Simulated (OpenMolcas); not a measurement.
# KBr (SMILES [K][Br]) at RI-MP2/6-31G (RICD fitting, fitting threshold 0.0001)

What is the energy change on altering one bond length of KBr at RI-MP2/6-31G (RICD fitting, fitting threshold 0.0001)? 

Program for the calculation: OpenMolcas 26.06.

1 further run of the same task is left out (set aside as unsound or not needed).

**1. The structure to begin with**

KBr: 2 atoms, total charge 0, spin state singlet. As SMILES, `[K][Br]`. The shape is that of a PBE0-D4/def2-TZVP optimisation.

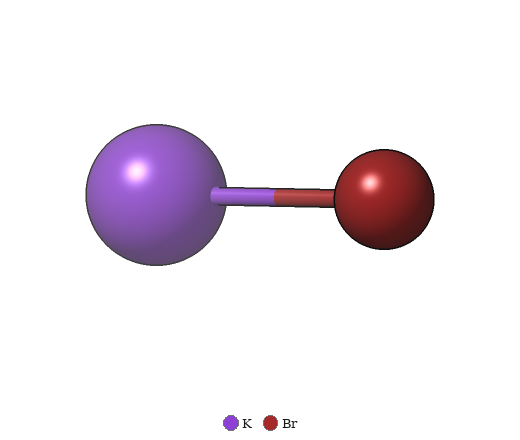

Viewed from a chosen angle; potassium purple, bromine red.

**2. Energy and forces at RI-MP2/6-31G (RICD fitting, fitting threshold 0.0001)**

Contents of struct.xyz:

```xyz
2

K      1.227000    -0.459700     0.613400
Br    -1.197500     0.399500    -0.609300
```

Contents of job.inp:

```
&gateway
 baslib
 $CurrDir
 coord
 struct.xyz
 basis
 6-31G
 group
 NoSym
 ricd
 cdthreshold
 0.0001

&seward

&scf
 prorbitals
 0

&mbpt2
 frozen
 14
 grdt

&alaska
```

The basis set 6-31G is read from a file made from the Basis Set Exchange's data (not shown).

On the command line:

```sh
$ export MOLCAS_MEM=1860
$ pymolcas job.inp > job.log
```

Standard output:

```text
--- Start Module: gateway ---
[...]
--- Stop Module: gateway /rc=_RC_ALL_IS_WELL_ ---
[...]
      Basis functions           54
[...]
       Convergence after   9 Iterations
[...]
::    Total SCF energy                              -3171.2633726448
[...]
      Total spin, S                                     0.0000000000
[...]
      Total electronic charge=   54.000000
      Total            charge=   -0.000000
[...]
--- Start Module: mbpt2 ---
[...]
WARNING!
Default frozen orbitals as non valence orbitals is overwritten by user input.
Default values:  20
[...]
       Reference weight ( Cref**2 )         =        0.94000
::    Total MBPT2 energy                            -3171.5464961841
[...]
      Dipole Moment (debye):
      Origin of the operator (angstrom)=   -0.3961    0.1155   -0.2052
                   X=  9.8309E+00               Y= -3.4839E+00               Z=  4.9578E+00           Total=  1.1548E+01
      Quadrupole Moment (debye*angstrom):
[...]
--- Stop Module: mbpt2 /rc=_RC_ALL_IS_WELL_ ---
[...]
--- Start Module: alaska ---
[...]
 *              Molecular gradients               *
 **************************************************
  Irreducible representation: a
 ------------------------------------------------------------------------------------------
                              X                       Y                       Z
 ------------------------------------------------------------------------------------------
  K1               -4.89707218347490E-03    1.73543592003700E-03   -2.46964327211074E-03
  BR2               4.89707218347846E-03   -1.73543592003700E-03    2.46964327210897E-03
 ------------------------------------------------------------------------------------------
--- Stop Module: alaska /rc=_RC_ALL_IS_WELL_ ---
[...]
```

Wall time 7.2 s (1 thread of Arm Neoverse V1, shared host); peak memory 0.15 GiB.

**3. The distorted shape**

Contents of struct.xyz:

```xyz
2

K      1.833151    -0.674509     0.919088
Br    -1.197500     0.399500    -0.609300
```

Contents of job.inp:

```
&GATEWAY
BASLIB
$CurrDir
COORD
struct.xyz
BASIS
6-31G
GROUP
NoSym
RICD
CDTHRESHOLD
0.0001
&SEWARD
&SCF
PRORBITALS
0
&MBPT2
FROZEN
14
GRDT
&ALASKA
```

The basis set 6-31G is read from a file made from the Basis Set Exchange's data (not shown).

On the command line:

```sh
$ export MOLCAS_MEM=1860
$ pymolcas job.inp > job.log
```

Standard output:

```text
--- Start Module: gateway ---
[...]
--- Stop Module: gateway /rc=_RC_ALL_IS_WELL_ ---
[...]
      Basis functions           54
[...]
       Convergence after   9 Iterations
[...]
::    Total SCF energy                              -3171.2485197180
[...]
      Total spin, S                                     0.0000000000
[...]
      Total electronic charge=   54.000000
      Total            charge=   -0.000000
[...]
--- Start Module: mbpt2 ---
[...]
WARNING!
Default frozen orbitals as non valence orbitals is overwritten by user input.
Default values:  20
[...]
       Reference weight ( Cref**2 )         =        0.93954
::    Total MBPT2 energy                            -3171.5309033206
[...]
      Dipole Moment (debye):
      Origin of the operator (angstrom)=   -0.1958    0.0445   -0.1041
                   X=  1.2626E+01               Y= -4.4743E+00               Z=  6.3672E+00           Total=  1.4831E+01
      Quadrupole Moment (debye*angstrom):
[...]
--- Stop Module: mbpt2 /rc=_RC_ALL_IS_WELL_ ---
[...]
--- Start Module: alaska ---
[...]
 *              Molecular gradients               *
 **************************************************
  Irreducible representation: a
 ------------------------------------------------------------------------------------------
                              X                       Y                       Z
 ------------------------------------------------------------------------------------------
  K1                1.60934208557411E-02   -5.70322311601412E-03    8.11607516489943E-03
  BR2              -1.60934208557517E-02    5.70322311601590E-03   -8.11607516490120E-03
 ------------------------------------------------------------------------------------------
--- Stop Module: alaska /rc=_RC_ALL_IS_WELL_ ---
[...]
```

Run time: 7.2 s. Hardware: 1 thread of Arm Neoverse V1, shared host; peak memory 0.15 GiB.

**4. What came out**

Level: RI-MP2/6-31G (RICD fitting, fitting threshold 0.0001), 14 core orbitals frozen.

| quantity | value |
| --- | --- |
| first shape: total energy | -3171.54650 Eh |
| first shape: dipole moment (mean-field density) | 11.84 D |
| first shape: HOMO energy (Hartree–Fock orbitals) | -8.40 eV |
| first shape: LUMO energy (Hartree–Fock orbitals) | -0.42 eV |
| first shape: HOMO–LUMO gap (Hartree–Fock orbitals) | 7.97 eV |
| first shape: correlation energy (14 core orbitals frozen) | -283.1 mEh |
| first shape: largest force on an atom | 0.296 eV/Å |
| distorted shape: total energy | -3171.53090 Eh |
| distorted shape: dipole moment (mean-field density) | 15.25 D |
| distorted shape: HOMO energy (Hartree–Fock orbitals) | -7.64 eV |
| distorted shape: LUMO energy (Hartree–Fock orbitals) | -0.78 eV |
| distorted shape: HOMO–LUMO gap (Hartree–Fock orbitals) | 6.86 eV |
| distorted shape: correlation energy (14 core orbitals frozen) | -282.4 mEh |
| distorted shape: largest force on an atom | 0.972 eV/Å |
| energy change with the K1–Br2 bond stretched from 2.848 to 3.560 Å | 0.424 eV |

In words: With the K1–Br2 bond stretched from 2.848 to 3.560 Å the energy rises by 0.42 eV (9.8 kcal/mol). The first shape isn't relaxed at this level, so the change isn't measured from a minimum. The largest force (first shape) is 0.30 eV/Å: the shape isn't a stationary point for this species at this level.
